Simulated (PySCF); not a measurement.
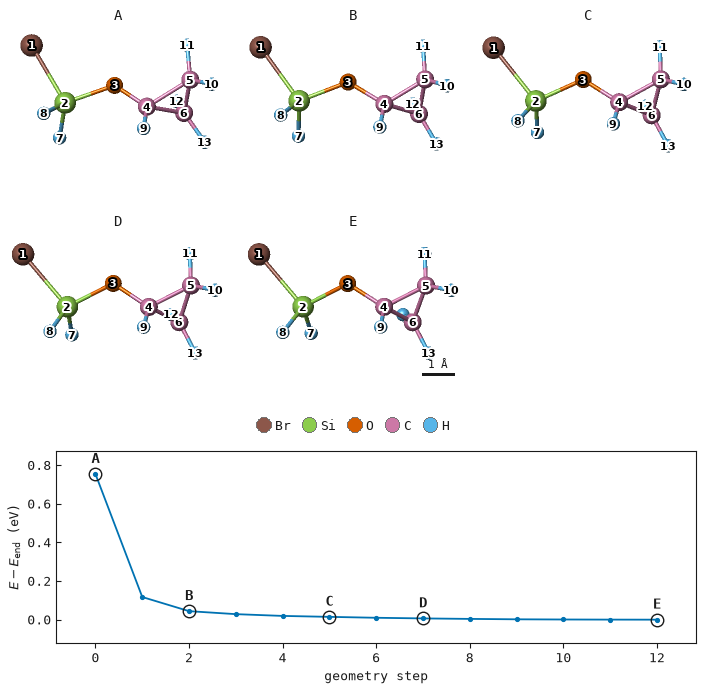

Frames of a relaxation of C3H7BrOSi, marked on the history of the run. A ball-and-stick model, seen at a tilt.

The start comes from GFN2-xTB. Its atoms were then displaced at random by about 0.03 Å.

Computed with PySCF, PBE0-D3(BJ)/def2-SVP geometry optimisation, gas phase. 

Describe the path.

Answer. Over 12 geometry steps the energy falls by 0.754 eV. The largest move after the best rigid fit is that of H7, 0.71 Å. By element the largest moves are H 0.71 Å, Br 0.35 Å, O 0.35 Å, C 0.30 Å, Si 0.17 Å. Near-neighbour distances that change, for instance: O3–C4 1.257 → 1.393 Å, C4–C5 1.598 → 1.488 Å, Br1–Si2 2.271 → 2.210 Å, C6–H13 1.127 → 1.093 Å. Among the angles between lasting bonds that change: C5–C4–H9 112.4° → 117.9°, Si2–O3–C4 127.5° → 122.4°, C4–C6–C5 64.3° → 59.3°. Among other motions, torsion angles change about O3–C4 by about 30°. Cost: 2.3 min on 1 thread of Arm Neoverse V1, with other jobs on the host. From step 0 to 2: Br1 moves most (0.22 Å), energy −0.710 eV. From step 2 to 5: H7 moves most (0.23 Å), energy −0.030 eV. From step 5 to 7: H7 moves most (0.21 Å), energy −0.008 eV. From step 7 to 12: H7 moves most (0.14 Å), energy −0.007 eV.
